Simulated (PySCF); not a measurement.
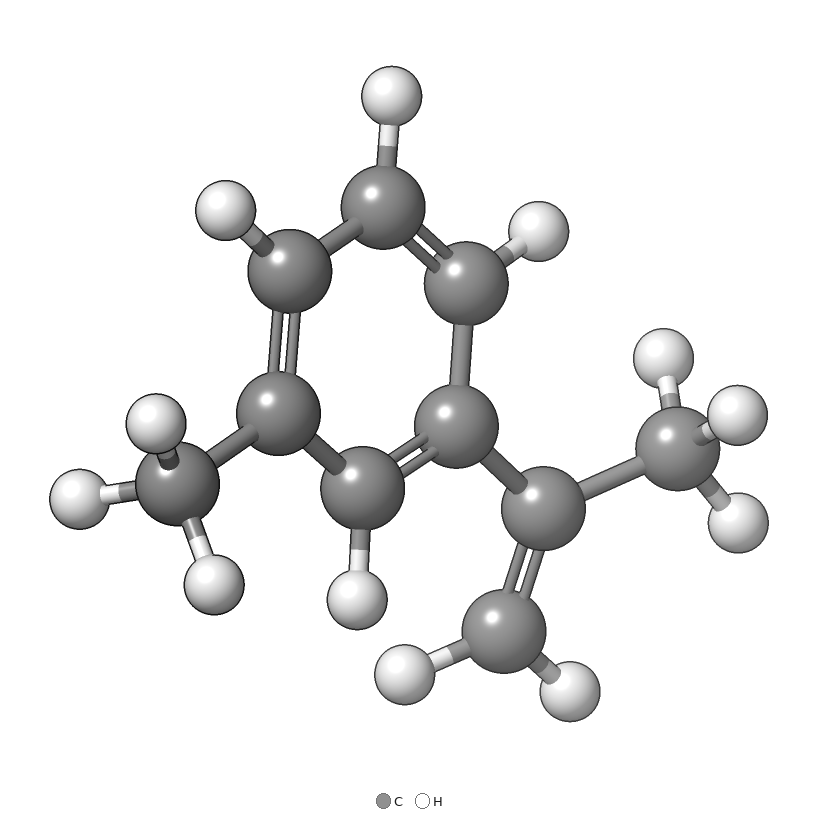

The picture shows a molecular structure as a ball-and-stick model. Multiple sticks mark multiple bonds (one Kekulé form).

The geometry was computed by an optimisation with PBE0-D3(BJ)/def2-SVP. No frequency run is at hand to confirm it as a minimum.

> Which formula does it have?

C10H12, 22 atoms: 10 carbon and 12 hydrogen.

> Count the bonded pairs by element.

12 C–H, 10 C–C.

> Does it have rings?

Independent rings (smallest set): 1 of 6 members, 1 of them aromatic.

> Give a SMILES string for it.

C=C(C)c1cccc(C)c1

> What is the point group of this geometry?

C1.

The parts below concern this one geometry. Atoms keep their numbers from picture to picture.

Geometry

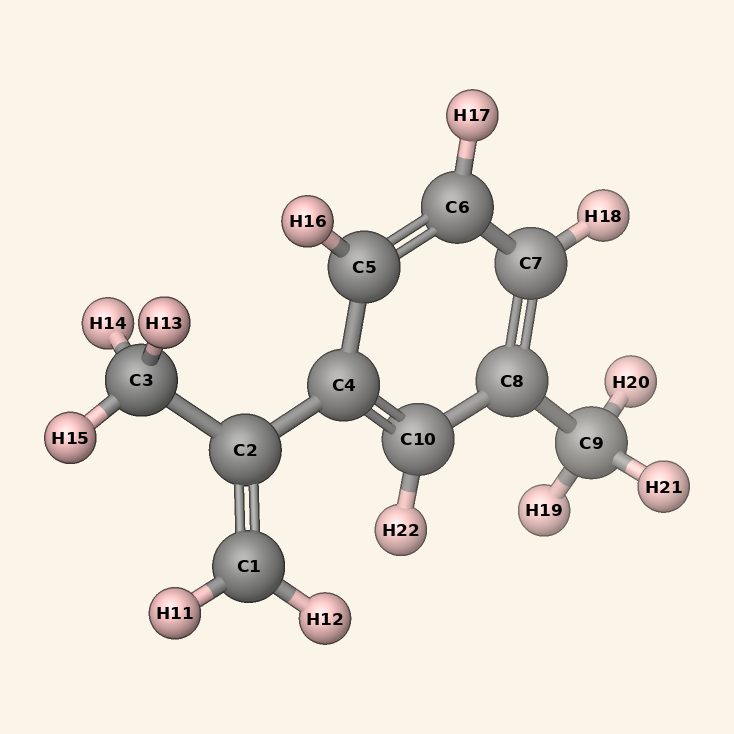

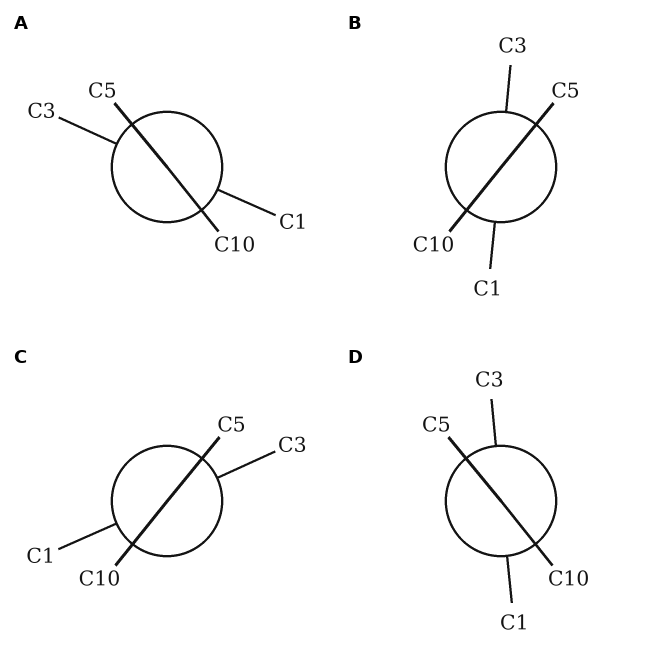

Distant atoms are faded towards the background colour. Bonds that would overlap in a projection are set slightly apart. No frequency run is at hand to confirm it as a minimum.

> Which Newman projection shows the view along C4–C2, with C4 in front?

C. The torsion angle C5–C4–C2–C3 is 26°, synperiplanar.

Charges

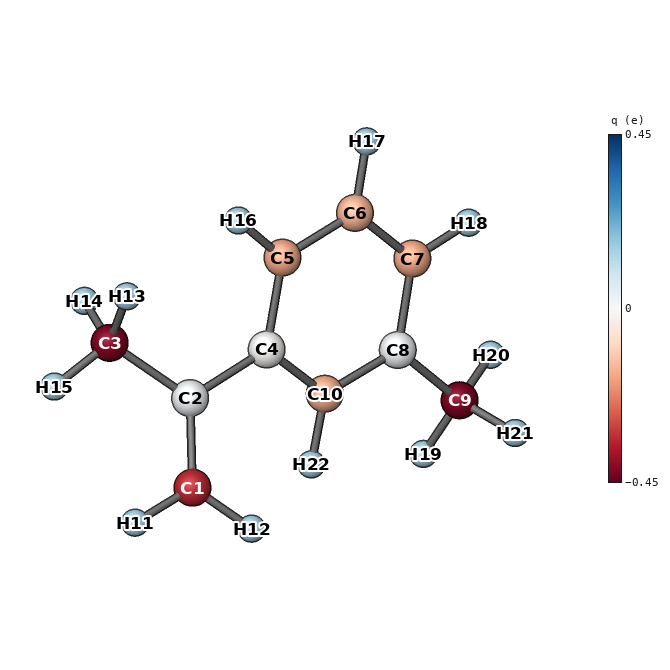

Atoms are coloured by their IAO charges. No frequency run is at hand to confirm it as a minimum. Properties computed with PBE0/pcSseg-1 in benzene (IEF-PCM) (PySCF 2.14.0).

List the IAO charges.

| atom | value (e) |
| --- | --- |
| C1 | −0.33 |
| C2 | 0.02 |
| C3 | −0.42 |
| C4 | −0.01 |
| C5 | −0.17 |
| C6 | −0.15 |
| C7 | −0.17 |
| C8 | 0.02 |
| C9 | −0.42 |
| C10 | −0.16 |
| H11 | 0.15 |
| H12 | 0.14 |
| H13 | 0.15 |
| H14 | 0.15 |
| H15 | 0.15 |
| H16 | 0.15 |
| H17 | 0.15 |
| H18 | 0.15 |
| H19 | 0.15 |
| H20 | 0.15 |
| H21 | 0.15 |
| H22 | 0.14 |

Electronic properties

No frequency run is at hand to confirm it as a minimum. Level of theory: PBE0/pcSseg-1 in benzene (IEF-PCM) (PySCF 2.14.0).

Computed properties:

- dipole moment: 0.28 D
- HOMO energy (Kohn–Sham orbital): −6.52 eV
- LUMO energy (Kohn–Sham orbital): −0.84 eV
- HOMO–LUMO gap: 5.67 eV

NMR shielding

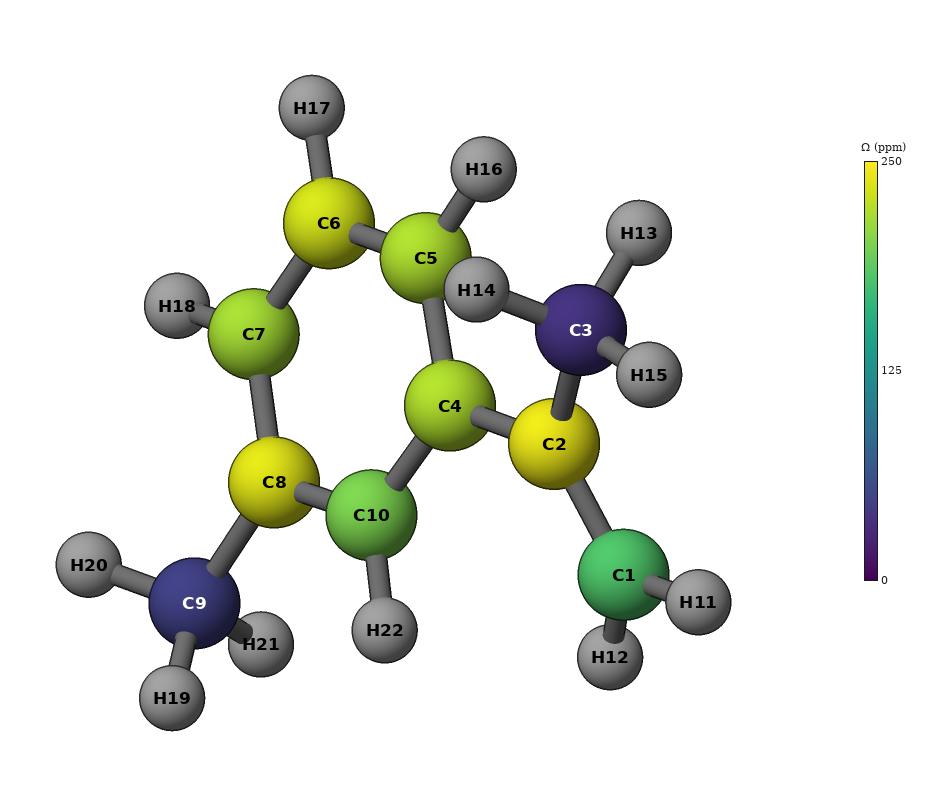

The C atoms are coloured by the span of their shielding tensor. No frequency run is at hand to confirm it as a minimum. Properties computed with GIAO PBE0/pcSseg-1 NMR shielding, non-relativistic, IEF-PCM benzene (PySCF 2.14.0). Principal shieldings σ11 ≤ σ22 ≤ σ33, span Ω = σ33 − σ11, skew κ = 3(σiso − σ22)/Ω.

Give the shielding tensors of the C atoms.

```csv
atom,σ11,σ22,σ33,σiso,Ω,κ
C1,−33.0,79.4,148.5,64.9,181.5,−0.24
C2,−88.6,30.8,153.1,31.8,241.7,0.01
C3,144.9,155.4,182.4,160.9,37.5,0.44
C4,−53.9,3.1,166.7,38.6,220.6,0.48
C5,−43.8,39.6,175.4,57.1,219.2,0.24
C6,−60.0,39.5,172.9,50.8,232.9,0.15
C7,−54.4,43.2,162.1,50.3,216.5,0.10
C8,−63.3,12.5,174.1,41.1,237.4,0.36
C9,140.0,155.9,188.1,161.4,48.0,0.34
C10,−45.1,47.9,155.4,52.7,200.4,0.07
```

Shieldings and span in ppm.

Wall times with 22 atoms in the input: PBE0/pcSseg-1 NMR shielding, 71 s; PBE0-D3(BJ)/def2-SVP geometry optimisation, 4.7 min. They ran on one thread (processor not recorded). This isn't a like-for-like benchmark.
